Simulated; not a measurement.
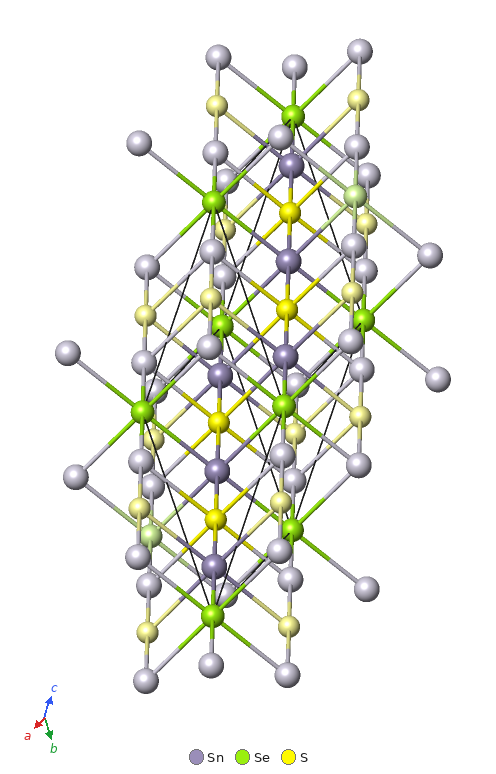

Drawn in the ball-and-stick manner and seen slightly off an axis. One simulation cell is outlined, and atoms on its boundary appear in each equivalent place. The bonded neighbours beyond the faces are included, in fainter colours.

The calculation's input:
```yaml
crystal:
  lattice:
    - [-2.0957298, 2.0957298, 8.8799403]
    - [2.0957298, -2.0957298, 8.8799403]
    - [2.0957298, 2.0957298, -8.8799403]
  atoms:
    - { symbol: Sn, position: [0.82958, 0.82958, 0.0] }
    - { symbol: Sn, position: [0.5, 0.5, 0.0] }
    - { symbol: Sn, position: [0.17042, 0.17042, 0.0] }
    - { symbol: Se, position: [0.0, 0.0, 0.0] }
    - { symbol: S, position: [0.667261, 0.667261, 0.0] }
    - { symbol: S, position: [0.332739, 0.332739, 0.0] }
basis:
  ecutwfc: 420
kpoints:
  mp_grid: { grid: [12, 12, 12] }
  band_path:
    path:
      - [[0.0, 0.0, 0.0], [0.0, 0.0, 0.5], [0.25, 0.25, 0.25], [0.0, 0.5, 0.0], [0.0, 0.0, 0.0], [0.5, 0.5, -0.5], [0.26392485, 0.73607515, -0.26392485]]
      - [[-0.26392485, 0.26392485, 0.26392485], [0.0, 0.0, 0.0]]
      - [[0.0, 0.0, 0.5], [-0.0278497, 0.0278497, 0.5]]
      - [[0.5, 0.5, -0.0278497], [0.5, 0.5, -0.5]]
    npoints: 14
hamiltonian:
  xc: pbe
scf:
  occupations: { method: gaussian, width: 0.01 }
  n_extra_bands: 15
output:
  forces: true
  stress: true
  eigenvalues: true
  populations: true
  dos: { projected: true, de: 0.02, nscf_kmesh: { grid: [15, 15, 15] } }
  bader: true
  write_density: true
  write_potential: true
  elf: true
  volumetric_format: npy
```
Run as:
```sh
dft run input.yaml --threads 4 --pin off --max-ram 8192MiB --backend cpu --events-out ev --progress --plain --runs-dir out
```

Run with DFT PBE, scalar-relativistic, plane waves, PAW and these settings: cutoff 420 eV, Brillouin-zone sampling on a 12×12×12 mesh, Gaussian smearing of 0.01 eV, no spin polarisation.

### What are the atomic charges by Bader's partition?

Sn +0.91 to +0.99 e; Se -0.87 e; S -1.01 e.

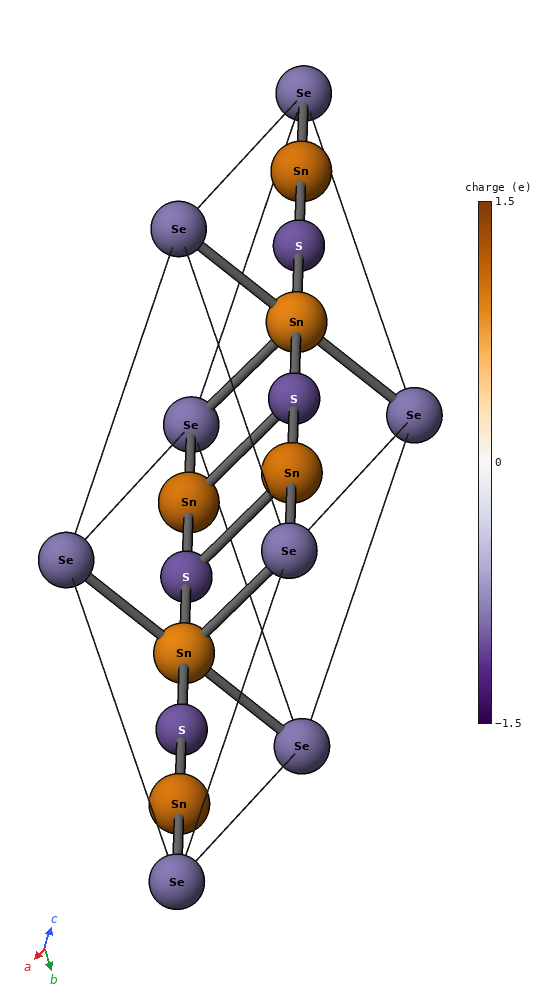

The atoms coloured by those charges.

The cell started as a structure type filled with these elements by a generator (whether the compound takes this form wasn't checked). Earlier steps of the study, as a rule a relaxation of our own, may have changed the cell and positions, so they can lie some per cent off the listed ones. The program was used for an electronic-structure calculation on it.

The PBE single point behind this (6 atoms in its input) took 54 s of wall time on 4 threads of Arm Neoverse V2, with a peak memory of 1.6 GiB. The host was shared with other jobs. The program was a development build.
